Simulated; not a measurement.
# States layer by layer in Fe(321)

The density of states of Fe(321), projected onto the atoms of each layer (PBE-D3(BJ), 24 × 10 k-points in the plane). Symbols along the top name the layers, the dashed line is the Fermi level. The brightest or darkest 1 % of values share one colour.

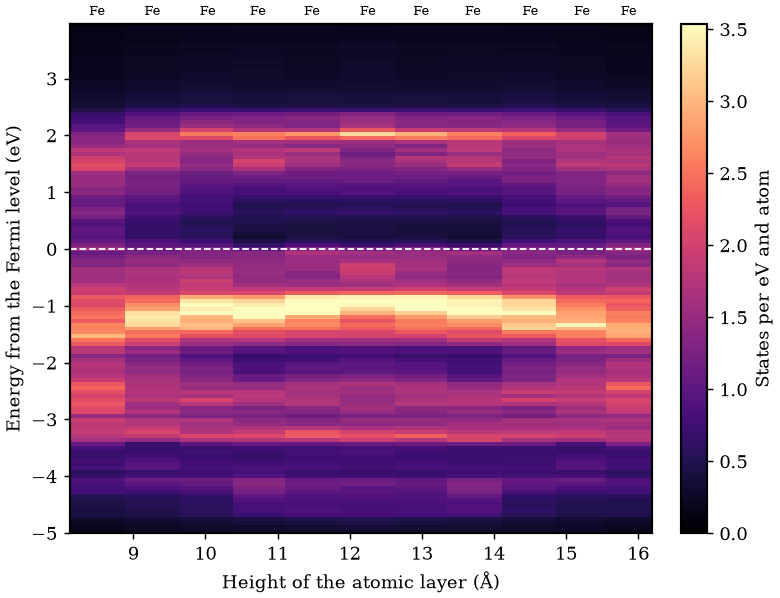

Within 1 eV of the Fermi level the lowest layer holds 1.40 states per eV and atom, the topmost 1.40 and the middle one 1.38. Near the lower face the layers keep the bulk's spacing, near the upper one they are relaxed.

Values given without a source come from calculations.

Measured cost: 38 min on 4 threads of Arm Neoverse N1, shared host (SCF and DOS, PBE-D3(BJ), spin-polarised, Fe, 11 atoms, k-mesh 24×10×1, cutoff 420 eV).
